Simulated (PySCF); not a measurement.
**Geometry relaxation, with input and output: C₃H₇FOSi**

C₃H₇FOSi, SMILES O=C([SiH3])CCF, computed with PBE0-D3(BJ)/def2-SVP geometry optimisation, gas phase (PySCF 2.14.0).

It belongs to a series of runs on one base structure; here: H2 added to a C-C multiple bond.

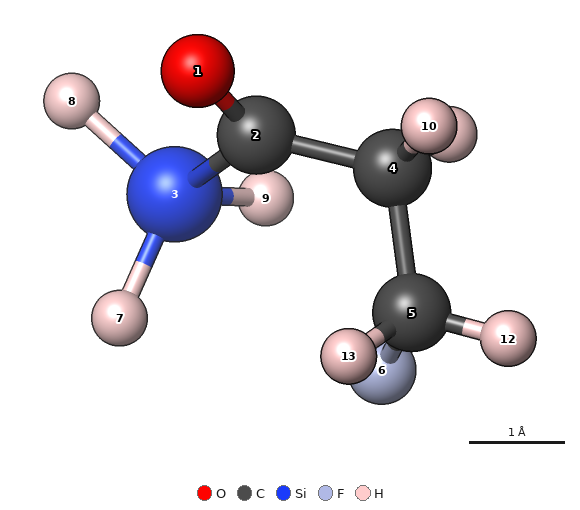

**Figure 1.** The input geometry (ball-and-stick view, seen at a tilt; atoms are numbered from 1 in the order of the input). Bond lengths as drawn: C–C 1.49 to 1.54 Å, C–F 1.38 Å, C–H 1.07 to 1.12 Å, C–O 1.23 Å, C–Si 1.92 Å and H–Si 1.43 to 1.49 Å.

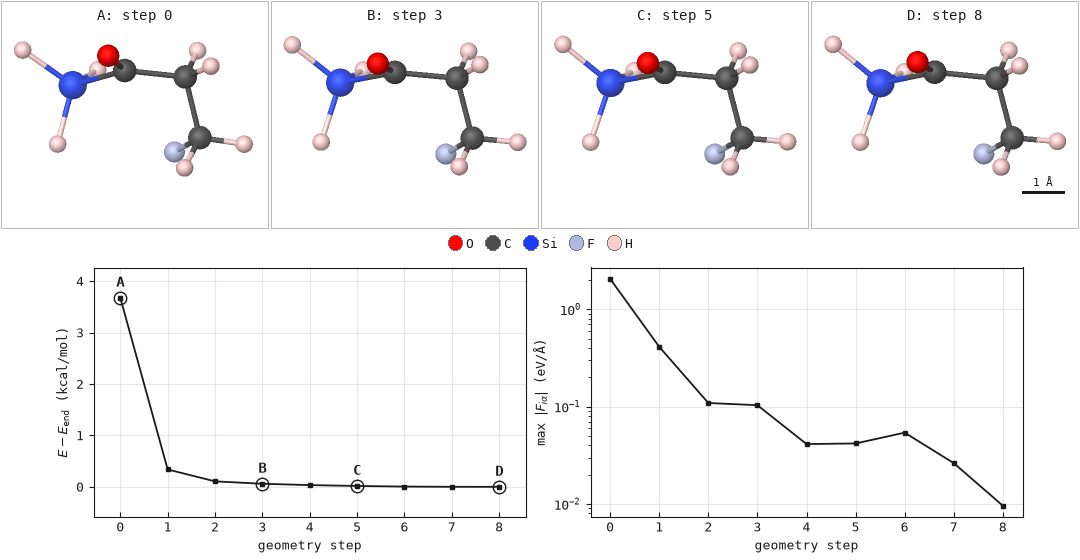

**Figure 2.** Frames of the relaxation (ball-and-stick view, seen at a tilt) above the curves, on which the letters mark them (steps are counted from 0).

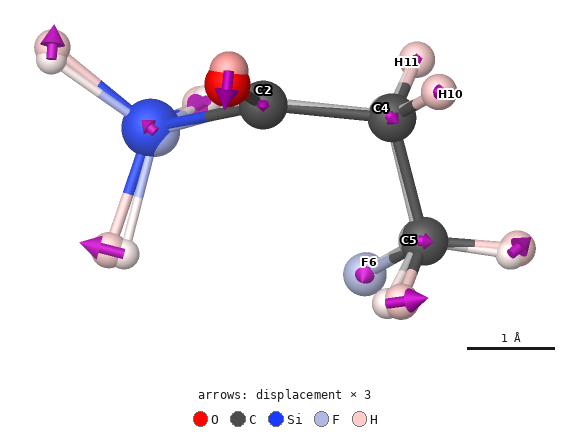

**Figure 3.** Start (faint) and end (solid) with the displacements as pink arrows, magnified 3 times (ball-and-stick view, seen at a tilt). The two geometries are laid on each other by the best rigid fit. The energy falls by 3.68 kcal/mol in 8 geometry steps. Largest force component: 2.1 eV/Å at the start, 0.0096 eV/Å at the end. The largest moves after the best rigid fit, 0.18 Å, are those of H7 and H13. Largest moves by element: H 0.18 Å, O 0.15 Å, F 0.09 Å, Si 0.07 Å, C 0.06 Å. Among the contacts that change: Si3–H9 1.432 → 1.492 Å, Si3–H7 1.455 → 1.491 Å, C4–H11 1.070 → 1.103 Å, C2–C4 1.488 → 1.517 Å. Among the angles that change: C2–Si3–H9 109.1° → 112.5°, Si3–C2–C4 117.4° → 120.6°, C5–C4–H10 106.5° → 109.6°. (Atoms are counted from 1 in the order of the input.)

These pictures come from the run below.

Input
```
{"job": {"xc": "PBE0", "basis": "def2-SVP", "d3": "d3bj", "grid": 1, "shake": 0.01, "kind": "geom"}, "charge": 0, "multiplicity": 1}
O      0.746310    -1.309090     1.703860
C      0.528680    -0.684050     0.667750
Si     1.754180     0.665670     0.060110
C     -0.670230    -0.948820    -0.173240
C     -1.585040     0.282660    -0.257480
F     -0.943650     1.296520    -0.937300
H      1.339490     1.936400     0.634230
H      3.091530     0.280910     0.595070
H      1.761340     0.682130    -1.371770
H     -1.283780    -1.771020     0.276610
H     -0.391850    -1.228500    -1.167950
H     -2.506980     0.086290    -0.779910
H     -1.834180     0.694010     0.739710
```

The first line tells a small driver script what to run in PySCF; the rest is the geometry in Å.

Launched with:
```bash
OMP_NUM_THREADS=1 python <driver script> task.json out
```

What the program printed
```
step   0  E = -582.31066098  max force = 0.040031
step   1  E = -582.31598296  max force = 0.008014
step   2  E = -582.31635199  max force = 0.002121
step   3  E = -582.31642657  max force = 0.002016
step   4  E = -582.31646795  max force = 0.000804
step   5  E = -582.31649439  max force = 0.000815
step   6  E = -582.31651366  max force = 0.001051
step   7  E = -582.31652076  max force = 0.000512
step   8  E = -582.31652144  max force = 0.000187
optimisation converged
```

Trajectory as extended XYZ (Å, eV, eV/Å), 9 frames, from step=0 to step=8
```
13
Properties=species:S:1:pos:R:3:forces:R:3 step=0 energy=-15845.48018
O     0.7463   -1.3091    1.7039   -0.3098   0.8047  -1.1901
C     0.5287   -0.6841    0.6677    0.6439  -0.9450   1.3535
Si    1.7542    0.6657    0.0601    0.4623  -0.5363   1.0504
C    -0.6702   -0.9488   -0.1732   -2.0585   0.1570   1.1660
C    -1.5850    0.2827   -0.2575    0.9556   0.3400   0.4641
F    -0.9436    1.2965   -0.9373    0.1570   0.0778  -0.1526
H     1.3395    1.9364    0.6342   -0.1636   0.6730   0.2167
H     3.0915    0.2809    0.5951    0.0465   0.0449  -0.0327
H     1.7613    0.6821   -1.3718    0.0647   0.1208  -1.2190
H    -1.2838   -1.7710    0.2766    0.4877   0.2820  -0.1753
H    -0.3918   -1.2285   -1.1680    0.3666  -0.2911  -1.0892
H    -2.5070    0.0863   -0.7799   -0.6805  -0.4154  -0.3954
H    -1.8342    0.6940    0.7397    0.0282  -0.3124   0.0037
13
Properties=species:S:1:pos:R:3:forces:R:3 step=1 energy=-15845.62500
O     0.5793   -1.0420    1.8297    0.0675  -0.2704   0.4121
C     0.4911   -0.6382    0.6980   -0.2120   0.2657  -0.3598
Si    1.8361    0.6127    0.0679   -0.0424   0.0193  -0.1316
C    -0.7300   -0.9571   -0.1530    0.2014   0.0713  -0.2123
C    -1.6020    0.2757   -0.2996   -0.2074  -0.0587  -0.0581
F    -0.9359    1.2534   -1.0047    0.0305  -0.0324   0.0236
H     1.4454    1.9580    0.5827    0.0179  -0.0144  -0.0019
H     3.1430    0.2142    0.6595    0.0246  -0.0322  -0.0008
H     1.9112    0.6361   -1.4239    0.0541   0.0167   0.0363
H    -1.2988   -1.7536    0.3472   -0.0305  -0.0509   0.0435
H    -0.4302   -1.2994   -1.1643   -0.0196   0.0461   0.2004
H    -2.5375    0.0338   -0.8388    0.1276   0.0229   0.0566
H    -1.8673    0.6820    0.6914   -0.0118   0.0173  -0.0080
13
Properties=species:S:1:pos:R:3:forces:R:3 step=2 energy=-15845.63504
O     0.5755   -1.0568    1.8347    0.0771   0.0223  -0.0273
C     0.4826   -0.6186    0.7104   -0.1091  -0.0511  -0.0128
Si    1.8447    0.6112    0.0646   -0.0212   0.0062   0.0332
C    -0.7285   -0.9417   -0.1477    0.0130   0.0523   0.0194
C    -1.6226    0.2737   -0.3034   -0.0314  -0.0423  -0.0191
F    -0.9565    1.2606   -0.9948    0.0238   0.0301   0.0011
H     1.4910    1.9627    0.5871    0.0104   0.0081  -0.0055
H     3.1471    0.1784    0.6466    0.0040  -0.0148  -0.0089
H     1.9245    0.6420   -1.4252    0.0040  -0.0078   0.0097
H    -1.2903   -1.7503    0.3462    0.0140  -0.0012   0.0055
H    -0.4105   -1.2780   -1.1492    0.0023   0.0000   0.0161
H    -2.5394    0.0157   -0.8589    0.0159   0.0054  -0.0077
H    -1.9131    0.6767    0.6818   -0.0029  -0.0073  -0.0038
13
Properties=species:S:1:pos:R:3:forces:R:3 step=3 energy=-15845.63707
O     0.5934   -1.0555    1.8329   -0.0590  -0.0011  -0.0836
C     0.4764   -0.6113    0.7125    0.0837  -0.0053   0.0352
Si    1.8479    0.6093    0.0694   -0.0256   0.0091   0.0121
C    -0.7330   -0.9349   -0.1441   -0.0308   0.0014   0.1036
C    -1.6335    0.2736   -0.3098    0.0362   0.0006   0.0162
F    -0.9619    1.2667   -0.9883    0.0014   0.0153   0.0039
H     1.5192    1.9642    0.5995    0.0058   0.0060  -0.0023
H     3.1471    0.1512    0.6403   -0.0094  -0.0075  -0.0041
H     1.9255    0.6463   -1.4195    0.0015   0.0037  -0.0144
H    -1.2905   -1.7482    0.3478    0.0007   0.0100  -0.0044
H    -0.4066   -1.2701   -1.1415    0.0160  -0.0247  -0.0330
H    -2.5392    0.0108   -0.8787   -0.0108   0.0009  -0.0283
H    -1.9401    0.6734    0.6717   -0.0096  -0.0085  -0.0010
13
Properties=species:S:1:pos:R:3:forces:R:3 step=4 energy=-15845.63819
O     0.5912   -1.0665    1.8330   -0.0079   0.0033  -0.0231
C     0.4748   -0.6128    0.7170    0.0413  -0.0089   0.0231
Si    1.8427    0.6091    0.0704    0.0012   0.0164   0.0105
C    -0.7336   -0.9333   -0.1391   -0.0310  -0.0012   0.0186
C    -1.6303    0.2764   -0.3126    0.0213   0.0040   0.0143
F    -0.9486    1.2724   -0.9774   -0.0047   0.0041   0.0053
H     1.5253    1.9649    0.6056    0.0033  -0.0024   0.0015
H     3.1433    0.1415    0.6297   -0.0001  -0.0012   0.0014
H     1.9123    0.6504   -1.4192   -0.0028  -0.0005  -0.0055
H    -1.2937   -1.7466    0.3493   -0.0027   0.0141   0.0023
H    -0.4008   -1.2696   -1.1346   -0.0013  -0.0264  -0.0291
H    -2.5281    0.0168   -0.8958   -0.0053   0.0056  -0.0204
H    -1.9501    0.6727    0.6661   -0.0112  -0.0069   0.0010
13
Properties=species:S:1:pos:R:3:forces:R:3 step=5 energy=-15845.63891
O     0.5930   -1.0778    1.8308    0.0120  -0.0039   0.0088
C     0.4745   -0.6163    0.7187    0.0027   0.0038   0.0040
Si    1.8408    0.6089    0.0735    0.0087   0.0042  -0.0041
C    -0.7363   -0.9325   -0.1365   -0.0061   0.0032  -0.0419
C    -1.6280    0.2800   -0.3161    0.0041   0.0039  -0.0003
F    -0.9361    1.2786   -0.9668   -0.0007   0.0020   0.0073
H     1.5331    1.9633    0.6173   -0.0015  -0.0054   0.0058
H     3.1426    0.1319    0.6221    0.0019   0.0024   0.0040
H     1.9031    0.6577   -1.4167   -0.0021  -0.0007   0.0039
H    -1.3013   -1.7422    0.3515   -0.0019   0.0067   0.0125
H    -0.4017   -1.2741   -1.1310   -0.0141  -0.0124   0.0019
H    -2.5180    0.0258   -0.9143    0.0037   0.0028  -0.0037
H    -1.9611    0.6721    0.6597   -0.0067  -0.0067   0.0018
13
Properties=species:S:1:pos:R:3:forces:R:3 step=6 energy=-15845.63944
O     0.5961   -1.0924    1.8254    0.0137  -0.0101   0.0209
C     0.4737   -0.6214    0.7180   -0.0160   0.0114  -0.0136
Si    1.8400    0.6071    0.0778    0.0084  -0.0080  -0.0113
C    -0.7406   -0.9311   -0.1363    0.0130   0.0003  -0.0541
C    -1.6250    0.2856   -0.3210   -0.0077   0.0051  -0.0047
F    -0.9212    1.2876   -0.9537   -0.0013  -0.0024   0.0053
H     1.5403    1.9577    0.6349   -0.0044  -0.0041   0.0075
H     3.1423    0.1203    0.6169    0.0018   0.0039   0.0043
H     1.8966    0.6678   -1.4123    0.0003   0.0007   0.0073
H    -1.3116   -1.7349    0.3543    0.0004   0.0019   0.0135
H    -0.4074   -1.2810   -1.1291   -0.0128   0.0007   0.0183
H    -2.5065    0.0388   -0.9351    0.0069   0.0035   0.0051
H    -1.9723    0.6712    0.6524   -0.0024  -0.0029   0.0014
13
Properties=species:S:1:pos:R:3:forces:R:3 step=7 energy=-15845.63963
O     0.5979   -1.1049    1.8186    0.0072  -0.0105   0.0146
C     0.4730   -0.6263    0.7146   -0.0147   0.0106  -0.0166
Si    1.8410    0.6041    0.0817    0.0033  -0.0102  -0.0069
C    -0.7442   -0.9296   -0.1390    0.0100   0.0003  -0.0263
C    -1.6232    0.2910   -0.3245   -0.0070   0.0025  -0.0052
F    -0.9117    1.2949   -0.9455    0.0012  -0.0015   0.0018
H     1.5431    1.9501    0.6508   -0.0039  -0.0016   0.0048
H     3.1427    0.1119    0.6174    0.0006   0.0022   0.0025
H     1.8973    0.6760   -1.4077    0.0017   0.0020   0.0045
H    -1.3191   -1.7282    0.3557    0.0008  -0.0010   0.0060
H    -0.4144   -1.2858   -1.1304   -0.0047   0.0071   0.0129
H    -2.5001    0.0506   -0.9475    0.0036   0.0007   0.0063
H    -1.9779    0.6717    0.6481    0.0018  -0.0006   0.0014
13
Properties=species:S:1:pos:R:3:forces:R:3 step=8 energy=-15845.63965
O     0.5980   -1.1156    1.8119    0.0009  -0.0074   0.0024
C     0.4721   -0.6310    0.7105   -0.0051   0.0037  -0.0096
Si    1.8421    0.6008    0.0852   -0.0008  -0.0050   0.0002
C    -0.7470   -0.9281   -0.1428    0.0018  -0.0006   0.0048
C    -1.6216    0.2958   -0.3264   -0.0027   0.0002  -0.0022
F    -0.9056    1.2997   -0.9420    0.0005   0.0001  -0.0009
H     1.5423    1.9426    0.6630   -0.0015   0.0001   0.0014
H     3.1428    0.1062    0.6212   -0.0006  -0.0004   0.0008
H     1.9011    0.6820   -1.4034    0.0019   0.0020   0.0011
H    -1.3241   -1.7238    0.3543    0.0000  -0.0017  -0.0034
H    -0.4204   -1.2870   -1.1339    0.0031   0.0063   0.0012
H    -2.4976    0.0603   -0.9524   -0.0005   0.0005   0.0037
H    -1.9777    0.6737    0.6468    0.0031   0.0021   0.0007
```

Key numbers

- outcome: converged
- total energy: −582.316521 hartree
- dipole moment: 2.32 D
- point group: C1
- hardware: 1 CPU thread, shared host
- wall time: 75 s
- peak memory: 0.49 GiB

Hardware: one thread of Arm Neoverse V1. The machine was shared with other jobs.
